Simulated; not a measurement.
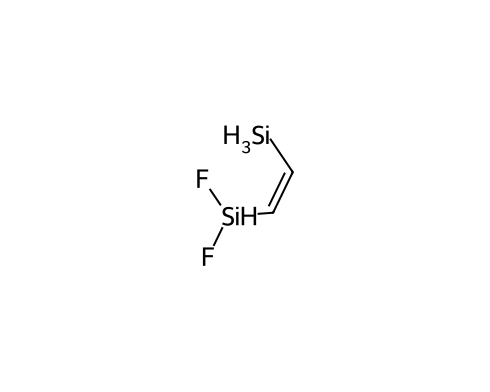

Source: calculation with the program.

2D structure.

> Write the SMILES.

F[SiH](F)/C=C\[SiH3]

> What is the molecular formula?

C2H6F2Si2.

> An optimisation with PBE-D4/def2-SVP gave a structure of which point group?

C1. Other conformers may differ.

Time and hardware: the run behind this (12 atoms in its input) took 19 s (wall time) on 2 threads of AMD EPYC 7R13. The host was shared, and the program was a development build.
